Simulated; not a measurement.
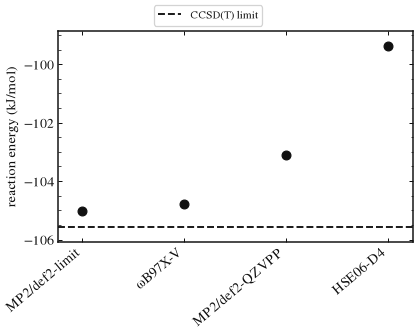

Electronic reaction energy of CH₄SSi (CS[SiH]) [singlet] + C₂H₇CdNO (C[N](C)[Cd][OH]) → C₂H₇NSi (CN(C)[SiH]) [singlet] + CH₄CdOS (C[S][Cd][OH]) (SMILES in brackets) at several levels (functionals in def2-TZVPP unless a basis is named), isolated molecules at PBE0-D4 triple-zeta geometries, minima by their frequencies, no zero-point or thermal terms. The line is frozen-core CCSD(T) at the basis limit (MP2 extrapolated from triple and quadruple zeta, plus CCSD(T) less MP2 in a smaller set). The distance of MP2/def2-QZVPP to the limit includes basis error. Core potentials past Kr. The limit lies 4.9 kJ/mol from CCSD(T)/def2-TZVPP, so the line itself is uncertain by a part of that.

Q: What range do the values span, the line included?

A: From −105.6 kJ/mol (CCSD(T) limit) to −99.4 kJ/mol (HSE06-D4).

Q: Which level comes closest to the line (CCSD(T) limit), and which misses most?

A: Closest MP2/def2-limit (−105.0 kJ/mol), against −105.6 kJ/mol; farthest HSE06-D4 (−99.4 kJ/mol).

Known limits of this run: outer-core shells are correlated without core-valence functions, which makes the correlated values less sure; one conformer of each flexible molecule.
